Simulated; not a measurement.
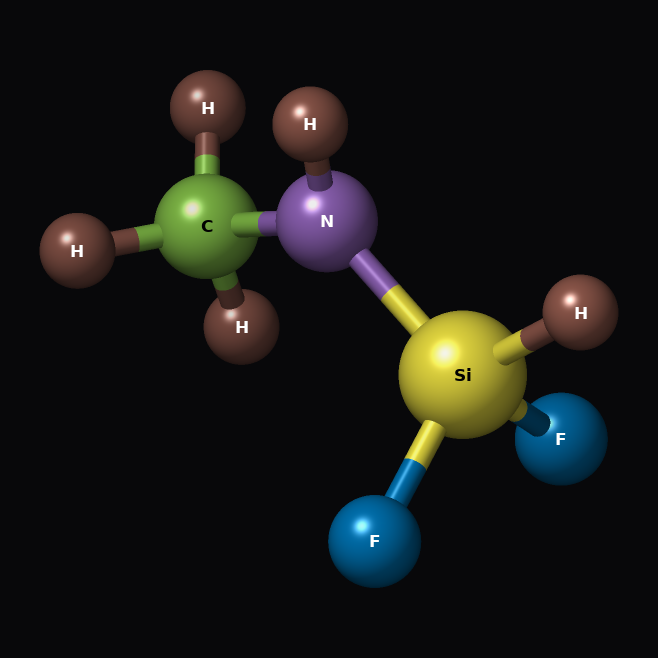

Rendered structure (ball-and-stick style).

What does the picture show?

It has 10 atoms: 1 carbon, 5 hydrogen, 2 fluorine, 1 nitrogen and 1 silicon (CH₅F₂NSi). The point group is C1. Coordination: 1 Si tetrahedral; 1 N trigonal planar; 1 C tetrahedral.

More results for the same structure follow; atom numbers are the same in all pictures, views and colours differ. Computed geometry: PBE0-D4/def2-TZVP optimisation.

**Shape**

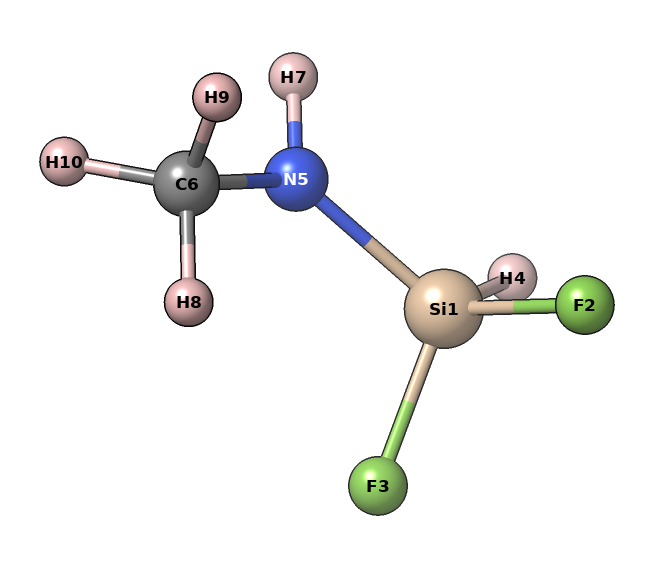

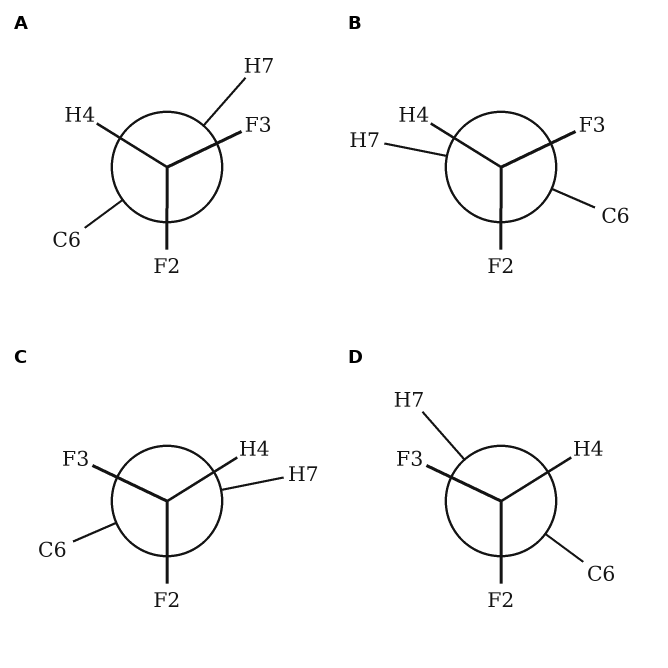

Distant atoms are faded towards the background colour. Bonds that would overlap in a projection are set slightly apart.

Question: Which Newman projection shows the view along Si1–N5, with Si1 in front?

Answer: B. The torsion angle F2–Si1–N5–C6 is −67°, synclinal (gauche).

**Electronic properties**

Level of theory: RKS PBE0-D4/def2-TZVPP.

What does the calculation give?

- HOMO energy (Kohn–Sham orbital): −7.56 eV
- LUMO energy (Kohn–Sham orbital): 0.92 eV
- HOMO–LUMO gap: 8.48 eV
- dispersion correction: −15.0 kJ/mol

**Dipole moment**

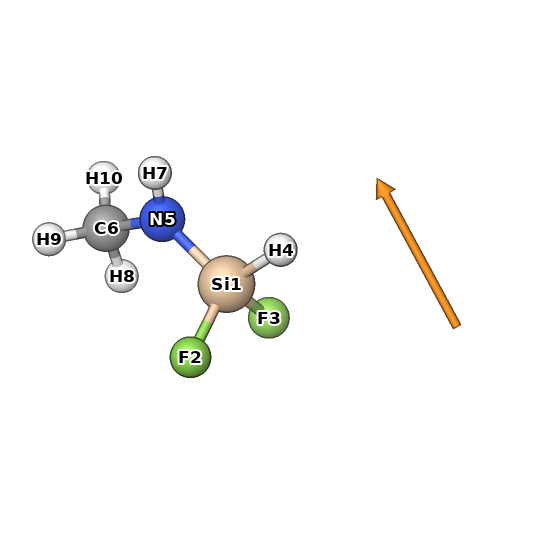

The arrow beside the molecule shows the direction of the dipole moment, from the negative to the positive end (its length means nothing). Method: RKS PBE0-D4/def2-TZVP.

Question: Estimate the dipole moment.

Answer: 2.73 D; it points from the side of F2, F3 to the side of H10 (the outermost atoms at the two ends).

**Vibrations**

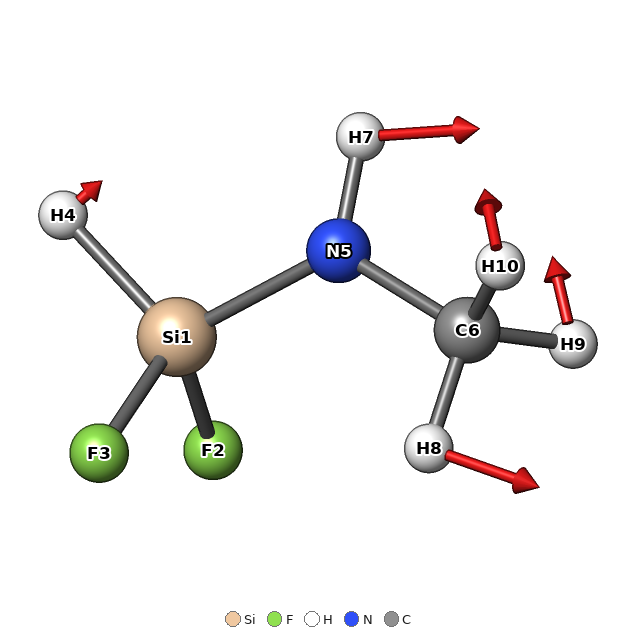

The arrows show one normal mode. Harmonic vibrations computed with RKS PBE0-D4/def2-TZVP at a stationary point of the same level.

Question: Describe the motion.

Answer: Mostly angle bending.

Question: Estimate its harmonic wavenumber.

Answer: 1112 cm⁻¹; it is mode 13 of 24 counted from the lowest.

Wall time of the runs with 10 atoms in the input: PBE0-D4/def2-TZVPP, 4.7 s; PBE0-D4/def2-TZVP, 3.2 min; PBE0-D4/def2-TZVP vibrational analysis, 4 min. They ran on 4 threads of Intel Xeon at 2.5 GHz. Launch command: `dft run in.yaml --threads 4 --pin off --events-out ev --progress --plain --max-ram 9574MiB`. This isn't a like-for-like benchmark. The hosts were shared, so the times are rough. The program was a development build.
